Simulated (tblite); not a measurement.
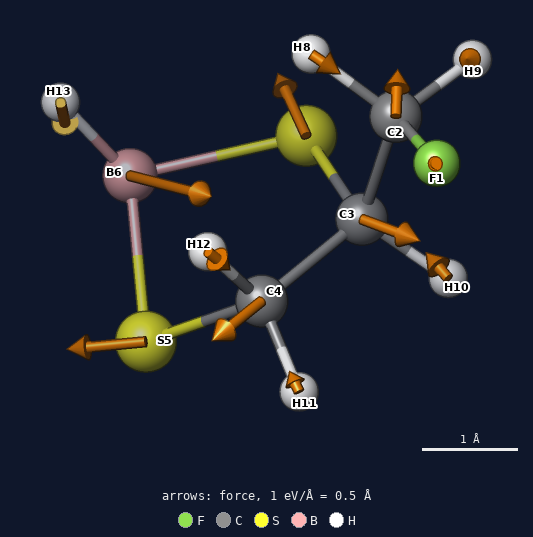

Starting geometry of C$_{3}$H$_{6}$BFS$_{2}$ with the computed forces as orange arrows. The picture is a ball-and-stick view, seen at a tilt.

All numbers below come from GFN2-xTB geometry optimisation, gas phase (tblite 0.8.0). 

**Is this structure relaxed? If not, where do the atoms go?**

It isn't relaxed: the largest force vector, on the B atom, is 3.32 eV/Å. The final displacements follow the starting forces only in part (cosine between the two patterns 0.34). Over 87 geometry steps the energy falls by 186.6 kJ/mol. The largest move after the best rigid fit is that of an H atom, 1.59 Å. By element the largest moves are H 1.59 Å, S 0.80 Å, F 0.73 Å, C 0.30 Å, B 0.19 Å. Some distances before and after: B–S 1.910 → 1.771 Å, C–S 1.792 → 1.850 Å, B–H 1.212 → 1.161 Å, C–C 1.482 → 1.517 Å. Bond angles that change, for instance: S–B–S 97.0° → 116.0°, S–C–H 114.0° → 106.0°, S–B–H 116.5° → 122.3°. Among other motions, torsion angles change about C–S by about 40°. Cost: 0.92 s on 1 thread of Arm Neoverse N1, on a shared host.
